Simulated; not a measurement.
## Density-of-states calculation of ThOs₂

ThOs₂ (Fd-3m, 6 atoms in the cell), computed with DFT PBE+U by linear response, scalar-relativistic, plane waves, PAW, no spin polarisation.

It belongs to a series of runs on one base structure; here: U by linear-response. Figures and captions count atoms from 1; the log counts them from 0 in places.

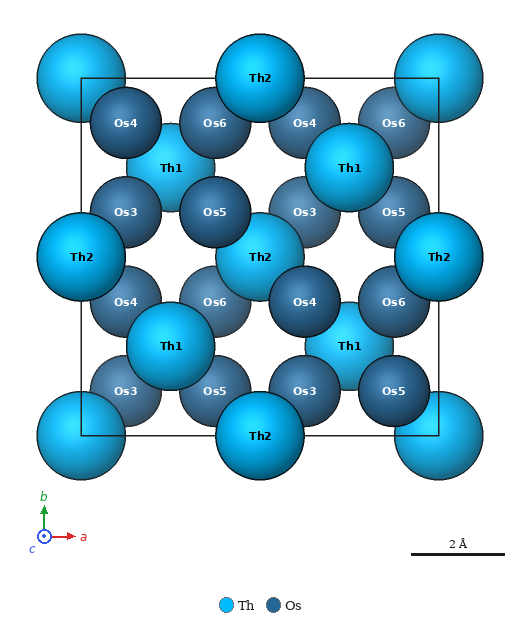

Fig. 1: The structure (spheres-only view of the cell 4 times as large as that of the calculation, set on its symmetry axes, along the c axis; atoms are numbered from 1 in the order of the input).

### Input file
```yaml
crystal:
  lattice:
    - [0.0, 3.8575004176, 3.8575004176]
    - [3.8575004176, 0.0, 3.8575004176]
    - [3.8575004176, 3.8575004176, 0.0]
  atoms:
    - { symbol: Th, position: [0.75, 0.75, 0.75] }
    - { symbol: Th, position: [0.5, 0.5, 0.5] }
    - { symbol: Os, position: [0.125, 0.125, 0.125] }
    - { symbol: Os, position: [0.625, 0.125, 0.125] }
    - { symbol: Os, position: [0.125, 0.625, 0.125] }
    - { symbol: Os, position: [0.125, 0.125, 0.625] }
basis:
  ecutwfc: 420
  ecutrho_ratio: 4
kpoints:
  mp_grid: { grid: [6, 6, 6] }
hamiltonian:
  xc: pbe
  hubbard:
    sites: [{ species: Th, l: f, u_eff: linear-response }]
    lr: { qmesh: [1, 1, 1] }
scf:
  occupations: { method: gaussian, width: 0.05 }
output:
  forces: true
  stress: true
  eigenvalues: true
  populations: true
  hubbard: { sites: [{ species: Th, l: f }] }
  dos: { projected: true, de: 0.02 }
  write_density: true
  write_potential: true
  elf: true
  volumetric_format: npy
```

Run on 8 threads of Arm Neoverse V1, 24 GiB of memory available, shared host.

Launched with:
```bash
dft run input.yaml --threads 8 --pin off --max-ram 12288MiB --backend cpu --events-out ev --progress --plain --runs-dir out
```

### Output
```
Warning: output.stress: scf.convergence.dr2_threshold = 1e-7 eV (the SCF's general default) is looser than the 6e-10 eV advised for a printed stress (1e-10 eV for each atom of the cell: 6). What an SCF threshold leaves in a stress goes as its square root, and in the free energy as the threshold itself, and one threshold admits the most on a small cell: of the crystals measured, under no hybrid functional and no lock of the moments, on runs that ended without the residual-converged pass, on stresses that held no estimate of that error, the worst erred by over 100 MPa in a component at 1e-7 eV an atom and by under 5 at 1e-10. Set scf.convergence.dr2_threshold to 6e-10 eV or tighter. The threshold is an SCF's pass mark: one that does not reach it within its budget of iterations ends unconverged, or closes short of it on a stop that the run arms, and scf.convergence.dr2_threshold's page says what that costs each kind of run
Th: projections on atomic orbitals take those of the free atom [Xe 4f14 5d10] 5f0 6s2 6p6 6d2 7s2, of charge +0.00 (hamiltonian.pseudopotentials.projection_atoms); the dataset's partial waves leave at most 9.8e-5 of an orbital's norm unspanned inside its sphere
Os: projections on atomic orbitals take those of the free atom [Kr 4d10 4f14] 5s2 5p6 5d6 6s2, of charge +0.00 (hamiltonian.pseudopotentials.projection_atoms); the dataset's partial waves leave at most 7.8e-5 of an orbital's norm unspanned inside its sphere
Engine: dft, aarch64-unknown-linux-gnu
Pseudopotentials: kind: paw
Pseudopotential: Th, paw, valence charge 12, recommended cutoff 420 eV (normal), Th.paw
Pseudopotential: Os, paw, valence charge 16, recommended cutoff 420 eV (normal), Os.paw
Functional definition: PBE
  parameter kappa = 0.804
  parameter beta = 0.06672455060314922
  exchange = pbe_x(kappa = kappa, mu = beta*pi^2/3)
  correlation = pbe_c(beta = beta)
davidson cushion auto → on  (block headroom 9 < Hubbard manifold empty extent 14; pin scf.eigensolver.cushion to override)
LR-U cycle 1: input U_eff = [0.000, 0.000] eV
Crystal: 6 atoms, lattice volume = 114.802 Å³
Basis set: ecut = 420 eV, 2229 PW (Γ), exchange–correlation on 80×80×80 points (8 copies of the dense FFT grid, shifted against one another)
Bands: 53, of which v1, the nominal top of the filled ones, is band 44 counted from 1 (43 counted from 0)
Symmetry: 48 space group operations
Space group: Fd-3m (ITA 227), of the structure as read, at distance tolerance 4.9e-5 Å
k-points: 16 of 216
Non-local potential: Th, projectors of the file, l = 0: 3, l = 1: 2, l = 2: 2, l = 3: 3
Non-local potential: Os, projectors of the file, l = 0: 3, l = 1: 2, l = 2: 2, l = 3: 1
PAW form: soft (Blöchl's): semilocal exchange-correlation on the pseudo side does not see the compensation charge
PAW one-centre angular grid: Th, 590 points (default); XC on 64 Gauss nodes
PAW one-centre angular grid: Os, 590 points (default); XC on 64 Gauss nodes
Initial density: superposition of atomic densities (chi_scale 0.1, normalization cell, long waves kept (reshape's long-wave potential 0.00 eV rms))
Initial wavefunctions: pseudopotential atomic-orbital guess
Functional: x = pbe(κ = 0.804, μ = 0.2195149727645171), c = pbe(β = 0.06672455060314922)
iter 1 solved again at ethr=7.39e-2 eV; its pass at ethr=1.00e-1 eV (dr2=6.51e1 eV) is discarded
SCF iter   1: F=—  HF=-72013.966452 eV  |F-HF|=—  |Δ(HF+E_count)|=         —  Δρ=1.44e-1  dr2=6.51e1  ethr=7.39e-2  ⟨swp⟩=2.2  Hψ=4505  notcnv=0
preconditioner: auto → Kerker (q_TF=auto, 2.610 Å⁻¹)  [metal: Δε(μ)=0.046 eV  Ē_g=7.302 eV  σ=0.050 eV  W_gap=0.48  n_scr=26 (ndim 8)  ℏωp=25.0 eV  f_vac=0.000  D(μ)=3.71/eV (n_scr^D=26)]
iter 2 solved again at ethr=1.66e-3 eV; its pass at ethr=7.39e-2 eV (dr2=1.46e0 eV) is discarded
SCF iter   2: F=—  HF=-72007.201913 eV  |F-HF|=—  |Δ(HF+E_count)|=    6.76e0  Δρ=3.44e-2  dr2=2.27e0  ethr=1.66e-3  ⟨swp⟩=6.9  Hψ=4740  notcnv=0  defer=1
eigensolver tolerance schedule calibrated: the retry pair's looser diagonalisation under-reported the residual by θ = 0.36 (0.22/decade); ethr = c·dr2/N_el runs at the constant in force after the calibration composes with the one it found (an armed cap, an earlier calibration), c = 2.1e-2
SCF iter   3: F=—  HF=-72006.989726 eV  |F-HF|=—  |Δ(HF+E_count)|=   2.12e-1  Δρ=1.70e-2  dr2=3.63e-1  ethr=5.46e-4  ⟨swp⟩=5.1  Hψ=2372  notcnv=0
SCF iter   4: F=—  HF=-72006.935363 eV  |F-HF|=—  |Δ(HF+E_count)|=   5.44e-2  Δρ=5.68e-3  dr2=8.57e-2  ethr=8.71e-5  ⟨swp⟩=5.3  Hψ=3212  notcnv=0
SCF iter   5: F=—  HF=-72006.927949 eV  |F-HF|=—  |Δ(HF+E_count)|=   7.41e-3  Δρ=1.68e-3  dr2=6.45e-3  ethr=2.06e-5  ⟨swp⟩=4.1  Hψ=2367  notcnv=0
SCF iter   6: F=—  HF=-72006.927517 eV  |F-HF|=—  |Δ(HF+E_count)|=   4.31e-4  Δρ=2.97e-4  dr2=1.59e-4  ethr=1.55e-6  ⟨swp⟩=4.7  Hψ=2453  notcnv=0
SCF iter   7: F=—  HF=-72006.927498 eV  |F-HF|=—  |Δ(HF+E_count)|=   1.96e-5  Δρ=5.33e-5  dr2=6.75e-6  ethr=3.82e-8  ⟨swp⟩=5.0  Hψ=2439  notcnv=0
SCF iter   8: F=—  HF=-72006.927497 eV  |F-HF|=—  |Δ(HF+E_count)|=   5.65e-7  Δρ=1.03e-5  dr2=2.11e-7  ethr=1.62e-9  ⟨swp⟩=5.0  Hψ=2465  notcnv=0
SCF iter   9: F=—  HF=-72006.927497 eV  |F-HF|=—  |Δ(HF+E_count)|=   1.95e-8  Δρ=1.07e-6  dr2=9.70e-10  ethr=5.05e-11  ⟨swp⟩=4.2  Hψ=2216  notcnv=0
SCF iter  10: F=—  HF=-72006.927497 eV  |F-HF|=—  |Δ(HF+E_count)|=  6.55e-10  Δρ=2.45e-7  dr2=5.66e-11  ethr=2.31e-12 (applied; sched 1.00e-12)  ⟨swp⟩=4.7  Hψ=2361  notcnv=0
SCF iter  11: F=-72006.927497 eV  HF=-72006.927497 eV  |F-HF|=2.91e-11  |Δ(HF+E_count)|=  1.46e-11  Δρ=3.52e-8  dr2=2.26e-12  ethr=1.58e-12 (applied; sched 1.00e-12)  ⟨swp⟩=2.0  Hψ=1739  notcnv=0
SCF 1 converged in 11 iterations: F = -72006.927497 eV  dr2 = 2.26e-12
  greatest PAW one-centre occupation: 1.000 electrons in one spin orbital (limit 2), on the Os atom at site 5 (counted from 0), in its partial waves of l = 0
LR-U reference ψ shed before the perturbed-orbit SCFs — 0.03 GiB of wavefunction and exchange-operator storage released
NSCF: frozen V_eff on 16 k-points
NSCF: frozen V_eff on 16 k-points
DFPT response loops at q = (0, 0, 0) (fractional): preconditioner auto → Kerker (q_TF=auto, 2.610 Å⁻¹) (partly filled bands, converged f_vac=0.000); β = 1.00, the filter's whole step (`scf.mixing.beta` (0.50) is not read by the response loops under this deck's `scf.mixing.preconditioner`; to damp them name `kerker` or `kerker_dos`, under which they read `scf.mixing.beta`, and type it under 1.00, their step now; both keys bind the ground state too); Broyden in place of MSR1
LR-U cycle 1: largest |computed − input| of the U and V asked for = 1.9809 eV
LR-U result after 1 cycle(s), on the 1×1×1 q mesh at shift [0, 0, 0]:
  orbit [0, 1]: n₀ = 0.7314, χ₀ = -0.2926 eV⁻¹, χ = -0.1853 eV⁻¹, U = 1.981 eV (written back: yes)
  q = [0.0000, 0.0000, 0.0000], weight 1.0000: sites [0] shifted on 16 pairs of k-points with 53 bands, 5 passes, the loops' stops and last bands leave some 9.0e-5 eV⁻¹ in χ
SCF iter   1: F=—  HF=-72011.340624 eV  |F-HF|=—  |Δ(HF+E_count)|=         —  Δρ=1.23e-1  dr2=4.34e1  ethr=3.10e-3  ⟨swp⟩=6.4  Hψ=2941  notcnv=0
preconditioner: auto → Resta (q_TF=auto, 2.610 Å⁻¹)  ε∞=11.6  [insulator: Δε(μ)=0.053 eV  Ē_g=7.690 eV  σ=0.050 eV  W_gap=0.54  n_scr=26 (ndim 8)  ℏωp=25.0 eV  f_vac=0.000  D(μ)=4.69/eV (n_scr^D=50)  ε∞_Penn≈11.6]
SCF iter   2: F=—  HF=-72006.159329 eV  |F-HF|=—  |Δ(HF+E_count)|=    5.18e0  Δρ=3.65e-2  dr2=3.22e0  ethr=3.10e-3  ⟨swp⟩=5.3  Hψ=2061  notcnv=0  defer=52
preconditioner: auto → Kerker (q_TF=auto, 2.610 Å⁻¹)  [metal: Δε(μ)=0.067 eV  Ē_g=8.042 eV  σ=0.050 eV  W_gap=0.48  n_scr=26 (ndim 8)  ℏωp=25.0 eV  f_vac=0.000  D(μ)=10.19/eV (n_scr^D=136)]
SCF iter   3: F=—  HF=-72005.766149 eV  |F-HF|=—  |Δ(HF+E_count)|=   3.93e-1  Δρ=1.60e-2  dr2=3.44e-1  ethr=3.10e-3  ⟨swp⟩=3.4  Hψ=1249  notcnv=0  defer=55
SCF iter   4: F=—  HF=-72005.709218 eV  |F-HF|=—  |Δ(HF+E_count)|=   5.69e-2  Δρ=5.83e-3  dr2=9.78e-2  ethr=3.90e-4  ⟨swp⟩=3.9  Hψ=1450  notcnv=0  defer=55
SCF iter   5: F=—  HF=-72005.699008 eV  |F-HF|=—  |Δ(HF+E_count)|=   1.02e-2  Δρ=1.42e-3  dr2=4.63e-3  ethr=1.11e-4  ⟨swp⟩=3.1  Hψ=1160  notcnv=0  defer=53
SCF iter   6: F=—  HF=-72005.698707 eV  |F-HF|=—  |Δ(HF+E_count)|=   3.01e-4  Δρ=2.22e-4  dr2=4.92e-5  ethr=5.26e-6  ⟨swp⟩=2.0  Hψ=1052  notcnv=0  defer=53
SCF iter   7: F=—  HF=-72005.698719 eV  |F-HF|=—  |Δ(HF+E_count)|=   1.17e-5  Δρ=3.12e-5  dr2=1.18e-6  ethr=5.59e-8  ⟨swp⟩=2.0  Hψ=1295  notcnv=0  defer=53
SCF iter   8: F=—  HF=-72005.698719 eV  |F-HF|=—  |Δ(HF+E_count)|=   1.13e-7  Δρ=1.01e-5  dr2=3.20e-7  ethr=1.14e-10  ⟨swp⟩=22.5  Hψ=6939  notcnv=0
SCF iter   9: F=-72005.698719 eV  HF=-72005.698719 eV  |F-HF|=1.03e-8  |Δ(HF+E_count)|=   4.07e-8  Δρ=1.88e-6  dr2=1.20e-8  ethr=1.14e-10  ⟨swp⟩=8.4  Hψ=4889  notcnv=0
the search or the solves at the SCF's close seem to have found levels that the self-consistency loop had missed (the run counts 1). By its estimate they hold under 1e-12 electrons; where the run keeps them, the occupations were computed again with them
SCF 2 converged in 9 iterations: F = -72005.698719 eV  dr2 = 1.20e-8
  greatest PAW one-centre occupation: 1.000 electrons in one spin orbital (limit 2), on the Os atom at site 2 (counted from 0), in its partial waves of l = 0
SCF converged after 9 iterations
Free energy (F): -72005.698719 eV
Harris-Foulkes:  -72005.698719 eV  (|F-HF|=1.03e-8)
Internal energy: -72005.691161 eV  (E = F + TS)
E sigma→0 (E₀):  -72005.694940 eV
Entropy (-TS):   -0.007558 eV (-1.260 meV/atom)
Fermi energy:    21.287345 eV
--- Per-component energies (eV) ---
  E_band       = -382.717069
  E_kinetic    = 2703.971925
  E_local      = -5305.749876  (includes V_loc(G=0)·N_el)
  E_nonlocal   = 307.831050
  E_hartree    = 2166.701039
  E_xc         = -1847.068133
  E_vxc        = -1494.502117  (∫ρ·V_xc dr)
  E_hubbard    = 1.092599  (on-site DFT+U / exact-exchange correction)
  E_vhub       = 1.044355  (the Hubbard potential's part of the band-sum identity)
  E_paw        = -60142.665547  (= ΣΔE_a)
  E_vpaw       = -928.709752  (= ΣTr[D̂ρ^β])
  E_aug_tail   = -0.000309  (compensation charges beyond the density's cutoff)
  E_ewald      = -9889.803909
  E_smearing   = -0.007558  (= −TS)
  E_closure    = -0.000000  (closes the sum)
  Σ components = -72005.698719   (vs F -72005.698719, Δ=0.00e0)
--- Forces (eV/Å), atoms counted from 1 ---
  atom   1  Th     0.00000000    -0.00000000     0.00000000
  atom   2  Th     0.00000000     0.00000000     0.00000000
  atom   3  Os     0.00000000    -0.00000000     0.00000000
  atom   4  Os     0.00000000     0.00000000     0.00000000
  atom   5  Os     0.00000000     0.00000000    -0.00000000
  atom   6  Os     0.00000000    -0.00000000     0.00000000
  max |Σ_I F_I| component: 2.31e-18 eV/Å
--- Stress (GPa, compression-positive) ---
        3.019761      -0.000000       0.000000
        0.000000       3.019761       0.000000
        0.000000       0.000000       3.019761
  P = ⅓ Tr σ = 3.0198 GPa (30.198 kbar)
--- Band table (eV; the first three rows and the last of 16) ---
  k-point 0: bands = ["-64.5728", "-64.5121", "-64.5121", "-64.5121", "-24.6515", "-24.1817", "-24.1817", "-24.1817", "-24.0163", "-24.0163", "-23.7318", "-23.7318", "-23.7318", "-23.7264", "-23.7264", "-23.7264", "-18.0931", "-17.7566", "3.3150", "3.3150", "3.3150", "4.4488", "4.4488", "4.4488", "12.7338", "15.4748", "15.6986", "15.6986", "15.6986", "17.4323", "17.4323", "18.4366", "18.4366", "18.4366", "19.5819", "19.5819", "20.5964", "20.5964", "20.5964", "21.0479", "21.0479", "21.0479", "21.1205", "21.1205", "21.6871", "21.6871", "21.6871", "22.0855", "23.6736", "23.7104", "23.7104", "23.7104", "23.7419"]
  k-point 1: bands = ["-64.5700", "-64.5151", "-64.5123", "-64.5123", "-24.6176", "-24.1755", "-24.1666", "-24.1666", "-24.0077", "-24.0077", "-23.7768", "-23.7531", "-23.7531", "-23.7300", "-23.7300", "-23.7265", "-18.0750", "-17.7743", "3.2971", "3.2971", "3.3337", "4.3963", "4.4788", "4.4788", "13.1043", "15.6615", "15.8385", "15.8385", "15.9846", "17.5264", "17.5264", "18.0058", "18.1150", "18.1150", "19.7806", "19.7806", "20.2023", "20.5557", "20.5557", "20.8592", "20.8592", "20.9018", "20.9250", "21.2407", "21.2407", "21.5030", "21.5712", "21.5712", "23.3347", "23.3347", "23.6804", "23.9627", "24.1395"]
  k-point 2: bands = ["-64.5631", "-64.5223", "-64.5127", "-64.5127", "-24.5412", "-24.1499", "-24.1369", "-24.1369", "-23.9733", "-23.9733", "-23.8888", "-23.8191", "-23.8191", "-23.7301", "-23.7301", "-23.7265", "-18.0316", "-17.8166", "3.2649", "3.2649", "3.2856", "4.4131", "4.5348", "4.5348", "13.9505", "15.8988", "16.1369", "16.1369", "16.8251", "17.2417", "17.7771", "17.7771", "17.9338", "17.9338", "19.0098", "19.4432", "19.4432", "19.4873", "19.8794", "19.8794", "20.7162", "20.8944", "20.8944", "21.2567", "21.2567", "21.5037", "21.9612", "21.9612", "23.1372", "23.1372", "23.6529", "24.1457", "24.2390"]
  k-point 15: bands = ["-64.5435", "-64.5435", "-64.5126", "-64.5126", "-24.3253", "-24.3253", "-24.0393", "-24.0393", "-23.9563", "-23.9563", "-23.9172", "-23.9172", "-23.8264", "-23.8264", "-23.7565", "-23.7565", "-17.9235", "-17.9235", "3.0749", "3.0749", "3.8677", "3.8677", "4.7323", "4.7323", "15.4632", "15.4632", "17.0506", "17.0506", "17.2697", "17.2697", "17.6085", "17.6085", "18.2263", "18.2263", "18.3724", "18.3724", "18.7092", "18.7092", "19.1489", "19.1489", "20.1412", "20.1412", "20.6091", "20.6091", "21.6385", "21.6385", "22.3791", "22.3791", "23.3054", "23.3054", "23.8226", "23.8226", "24.0979"]
Occupation matrices written to [file]
--- Löwdin populations: 6 sites ---
  site symbol       q [e]
     0     Th     12.2893
     1     Th     12.2893
     2     Os     15.7161
     3     Os     15.7161
     4     Os     15.7161
     5     Os     15.7161
  spilling = 0.006328 (of n_electrons = 88.000000)
--- Occupation matrices: 2 shells (run DFT+U table (all-electron-ortho-atomic); ε = 1.28e-3) ---
  Th0 f_5F: site group Td (-43m)
  Th0 f_5F -      Tr n = 0.2880  λ = 0.025 0.042 0.042 0.042 0.046 0.046 0.046  [xyz 1.00 (A1 1.00) A1(1.00) | 3× z3 0.33 (T2 1.00) T2(1.00) | 3× z(x2-y2) 0.33 (T1 1.00) T1(1.00)]
  Th1 f_5F: site group Td (-43m)
  Th1 f_5F -      Tr n = 0.2880  λ = 0.025 0.042 0.042 0.042 0.046 0.046 0.046  [xyz 1.00 (A1 1.00) A1(1.00) | 3× z3 0.33 (T2 1.00) T2(1.00) | 3× z(x2-y2) 0.33 (T1 1.00) T1(1.00)]
  Tr n, λ and their labels are of the run-group-symmetrised matrices; stabiliser: 96 of 96 elements of G0×{1,Θ} (closed), max defect 2.4e-16 at τ = 2.7e-4
```

### File populations.tsv
```
# site	symbol	l	j	q
# orbitals = lowdin
# n_electrons = 88.000000
# spilling = 0.006328
# projection_atom_Th: [Xe 4f14 5d10] 5f0 6s2 6p6 6d2 7s2
# projection_atom_Os: [Kr 4d10 4f14] 5s2 5p6 5d6 6s2
0	Th	0_6S	-	1.901893
0	Th	0_7S	-	0.718851
0	Th	1_6P	-	5.883269
0	Th	2_6D	-	3.202444
0	Th	3_5F	-	0.582814
1	Th	0_6S	-	1.901893
1	Th	0_7S	-	0.718851
1	Th	1_6P	-	5.883269
1	Th	2_6D	-	3.202444
1	Th	3_5F	-	0.582814
2	Os	0_5S	-	1.978077
2	Os	0_6S	-	0.852420
2	Os	1_5P	-	5.987068
2	Os	2_5D	-	6.898579
3	Os	0_5S	-	1.978077
3	Os	0_6S	-	0.852420
3	Os	1_5P	-	5.987068
3	Os	2_5D	-	6.898579
4	Os	0_5S	-	1.978077
4	Os	0_6S	-	0.852420
4	Os	1_5P	-	5.987068
4	Os	2_5D	-	6.898579
5	Os	0_5S	-	1.978077
5	Os	0_6S	-	0.852420
5	Os	1_5P	-	5.987068
5	Os	2_5D	-	6.898579
```

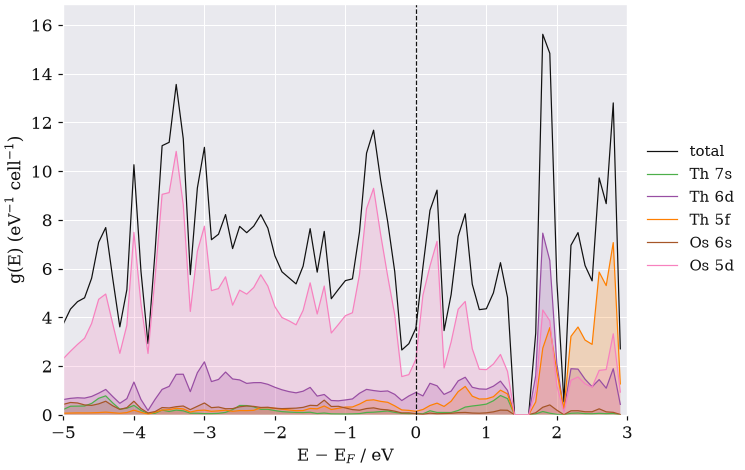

Fig. 2: Density of states (projected on Löwdin-orthogonalised atomic shells), with energies from the Fermi level. There are states at the Fermi level: a metal at this level of theory.

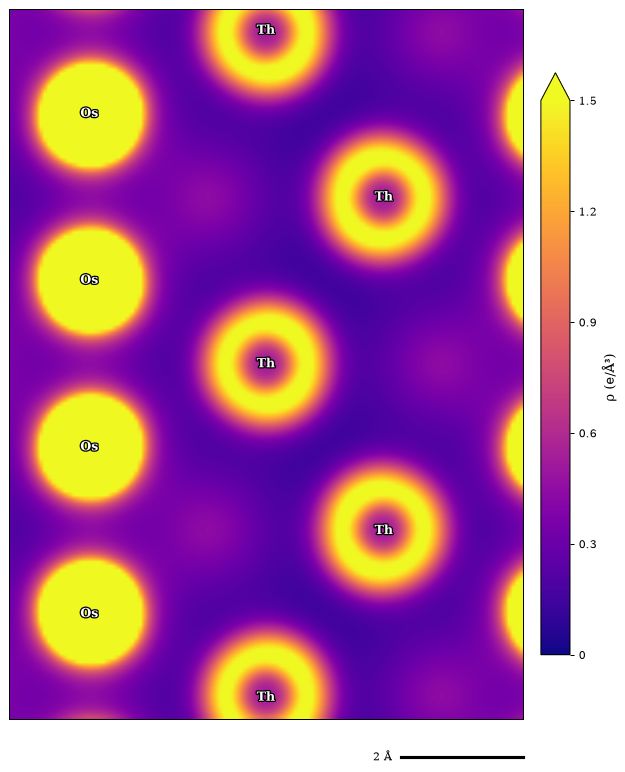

Fig. 3: Valence charge density (pseudo) on the (101) plane of the conventional cell. The section cuts through Th and Os sites. Os–Os (2.73 Å): ρ at the midpoint is about 0.44 e/Å³. Th–Os (3.20 Å): the density is about 0.24 e/Å³ at the midpoint. Th–Th (3.34 Å): ρ is about 0.15 e/Å³ halfway. Away from the nuclei the density in this plane falls to 0.15 e/Å³ at its lowest. The fields are those of the smooth PAW valence density.

### Results in brief

| quantity | value |
| --- | --- |
| outcome | converged |
| space group (tolerance 0.01 Å) | Fd-3m (227) |
| electrons treated | 88 |
| free energy | −72005.6987 eV |
| Fermi energy | 21.287 eV |
| gap on the k-point mesh | none (metallic) |
| pressure | 3.02 GPa |
| largest force (length of the vector) | under 0.001 eV/Å |
| wall time | 10 s (CPU time 75 s) |
| peak memory | 0.95 GiB |

### Remarks

The program warns: the SCF threshold is looser than advised for the printed stress. Spin–orbit coupling is left out, which matters for Os and Th.
